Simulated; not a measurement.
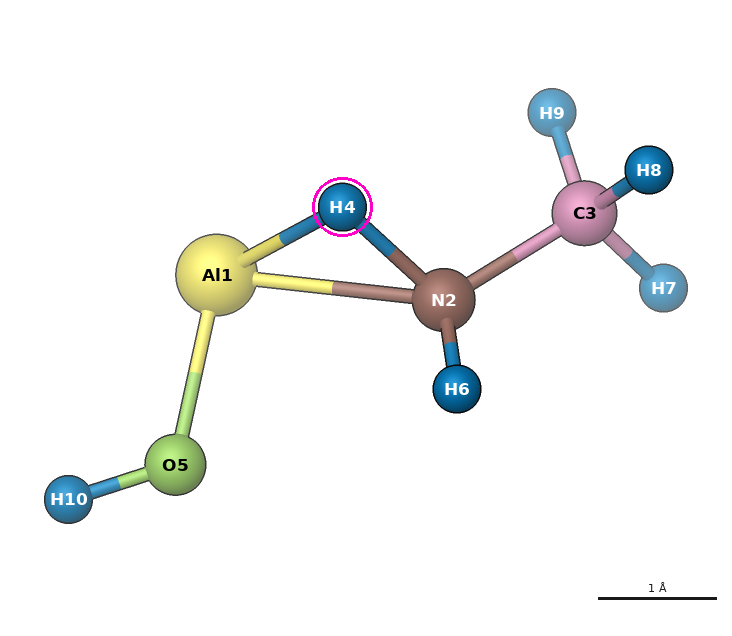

Figure made from data computed with an electronic-structure code.

Orthographic view. Atoms fade into the background with distance from the viewer. Geometry: start.

Q: Which atoms are bonded to the circled atom?

A: The circled atom is H4; it is bonded to Al1, N2.

Q: Which two atoms are farthest apart in space?

A: H8 and H10, 5.72 Å.

Q: What is the shortest path along bonds from the circled atom to H9?

A: H4–N2–C3–H9, 3 bonds; through space the two are 2.41 Å apart.

Q: Of Al1 and H4, which is nearer the viewer?

A: H4; the bond to Al1 points away from the viewer, so it looks shorter than its 1.66 Å.

Run time: a run of the PBE0-D4/def2-SVP calculation behind this (10 atoms in its input) took 3.4 min of wall time on 4 threads of Intel Xeon at 2.5 GHz. The host was shared, so the time is rough. The program was a development build.
